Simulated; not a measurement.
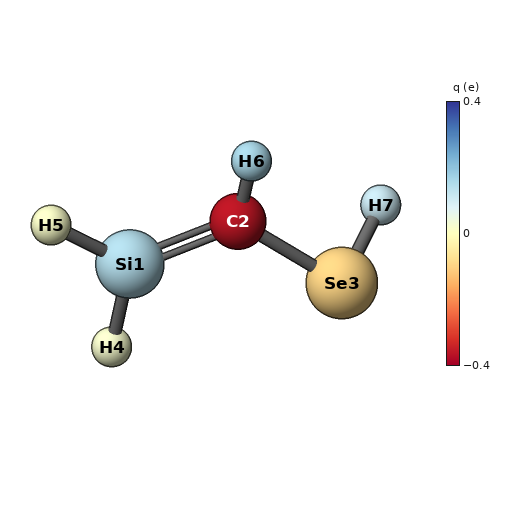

Atoms are coloured by their Mulliken charges. The geometry was computed by an optimisation with PBE0-D4/def2-TZVP. No frequency run is at hand to confirm it as a minimum. Level of theory: RKS PBE0-D4/def2-TZVP.

Which atom carries the highest charge (most positive or least negative)?

H6 (0.16 e).

And the lowest?

C2 (−0.36 e).

Give the Mulliken charges atom by atom.

| atom | value (e) |
| --- | --- |
| Si1 | 0.15 |
| C2 | −0.36 |
| Se3 | −0.10 |
| H4 | 0.02 |
| H5 | 0.01 |
| H6 | 0.16 |
| H7 | 0.11 |

Mulliken values depend strongly on the basis set and can even reverse the polarity of a bond.

Timing: the PBE0-D4/def2-TZVP relaxation behind this (7 atoms in its input) took 34 s (wall time) on 2 threads of Arm Neoverse V1. The host was shared, so the time is rough. The program was a development build.
